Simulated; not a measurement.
A series of calculations on CH$_{4}$BF

**1. Relaxation**

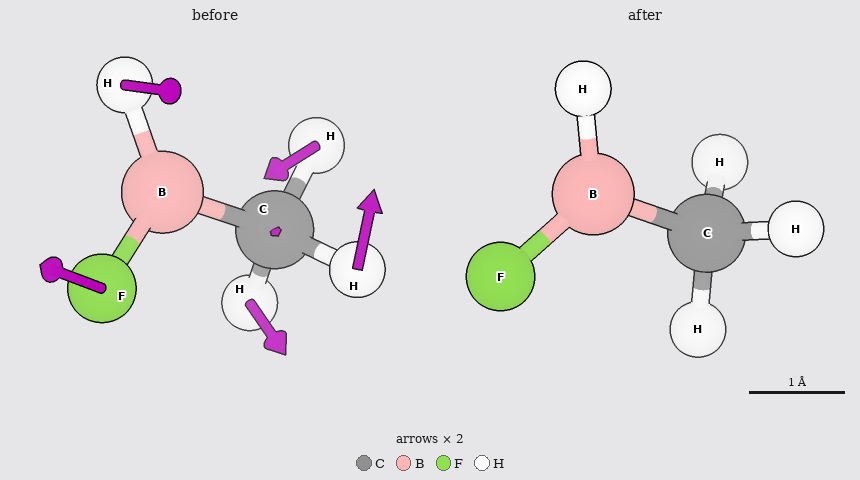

The structure of CH4BF (coarse preliminary run) before (left) and after (right) a relaxation, at one scale. The purple arrows give the displacements, magnified 2 times.

The picture is a ball-and-stick view, seen from a free direction.

Theory: RKS PBE-D4/def2-SVP. (force threshold 0.03 eV/Å; at most 250 steps)

What changed between the two?

The largest moves after the best rigid fit, 0.59 Å, are those of F and H atoms. Largest moves by element: H 0.59 Å, F 0.59 Å, C 0.05 Å, B 0.04 Å. Some distances before and after: B–F 1.437 → 1.337 Å, C–H 1.062 → 1.107 Å, B–C 1.518 → 1.562 Å, C–H 1.147 → 1.113 Å. Among the angles between lasting bonds that change: F–B–H 120.1° → 115.9°, B–C–H 112.2° → 108.6°, H–C–H 105.7° → 108.7°. Among other motions, groups turn about B–C by about 55°. The optimiser took 15 steps. The run took about 19 core-seconds on a shared host.

**2. Relaxation**

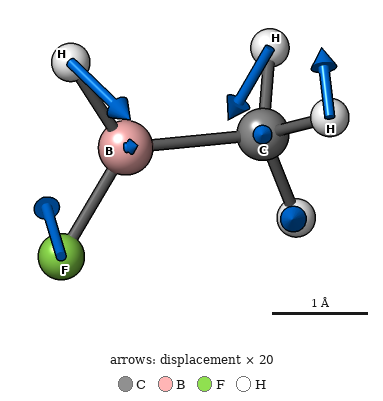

A relaxation of CH4BF. The starting structure is drawn; blue arrows show the displacements, magnified 20 times. The two geometries are superimposed by the best rigid fit.

A ball-and-stick model, seen at a tilt.

Level of theory: RKS PBE0-D4/def2-TZVP.

The input:
```yaml
crystal:
  periodic: [false, false, false]
  atoms:
    - {symbol: C, position_ang: [-0.573024, 0.326463, -0.173732]}
    - {symbol: B, position_ang: [0.731034, -0.440339, 0.217170]}
    - {symbol: F, position_ang: [1.057708, -1.585803, -0.390758]}
    - {symbol: H, position_ang: [-1.211826, -0.201274, -0.908191]}
    - {symbol: H, position_ang: [-0.289699, 1.317670, -0.593781]}
    - {symbol: H, position_ang: [-1.168127, 0.560906, 0.734854]}
    - {symbol: H, position_ang: [1.515133, -0.045524, 1.068737]}
basis:
  gaussian: {orbitals: def2-TZVP}
hamiltonian: {xc: pbe0, dispersion: d4}
relax: {f_tol: 0.005, max_steps: 200}
```

**What did the optimiser do to the structure, and how much energy did it gain?**

The largest move after the best rigid fit is that of F3, 0.063 Å. By element the largest moves are F 0.063 Å, H 0.054 Å, C 0.011 Å, B 0.008 Å. Among the contacts that change: B2–H7 1.223 → 1.202 Å, C1–H5 1.113 → 1.096 Å, C1–H4 1.107 → 1.091 Å, B2–F3 1.337 → 1.326 Å. The energy falls by 2.17 kJ/mol in 8 accepted moves (9 points after the start). Largest force component: 0.45 eV/Å at the start, 0.0029 eV/Å at the end. The line search rejected the trial step at point 3 of the run, counted from 0. The forces were under the threshold at step 5 (counted from 0), but the run went on from there.

**3. Energy map**

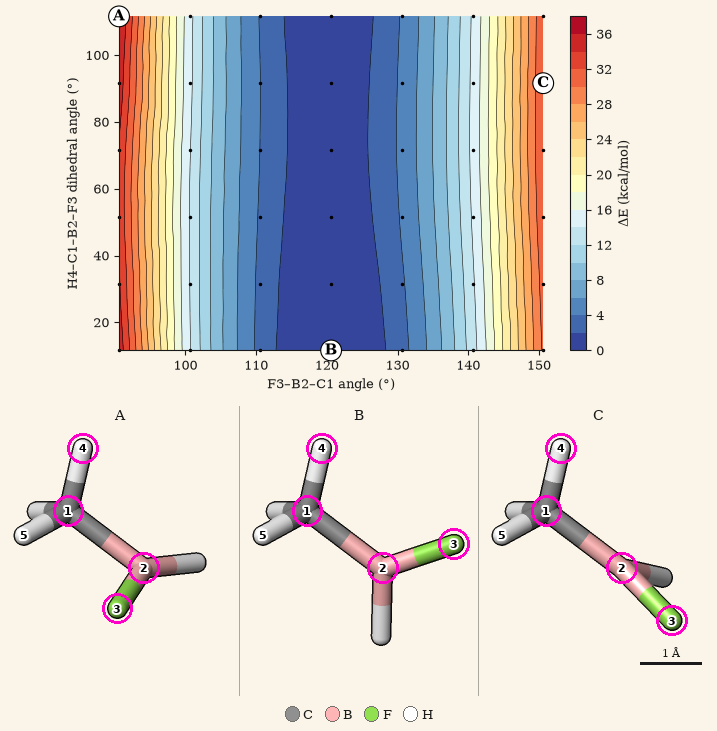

Energy scan for CH$_{4}$BF, in which the F–B–C angle and one H–C–B–F dihedral angle are varied on a grid, with the rest of the molecule carried along rigidly. The map is interpolated between the computed points (dots). The lettered frames are marked on it. The picture is a stick view, seen onto the plane of the angle, with a slight tilt. The ringed atoms are those of the scanned coordinates.

Level of theory: CCSD(T) (def2-TZVPP), on geometries moved rigidly from the minimum at PBE0-D4/def2-TZVP. Coupled cluster with a frozen core. Energies are counted from the PBE0-D4/def2-TZVP minimum geometry at the same level.

**What does the map show?**

In pairs of (F3–B2–C1 angle (°); H4–C1–B2–F3 dihedral angle (°)): the lowest computed point lies at (120.6, 11.6) (0.1 kcal/mol), the highest at (90.6, 111.6) (36.2 kcal/mol). It lies on the edge of the grid, so the true minimum may be outside the range scanned. The frames lie at A (90.6, 111.6): 36.2 kcal/mol, B (120.6, 11.6): 0.1 kcal/mol, C (150.6, 91.6): 31.9 kcal/mol.
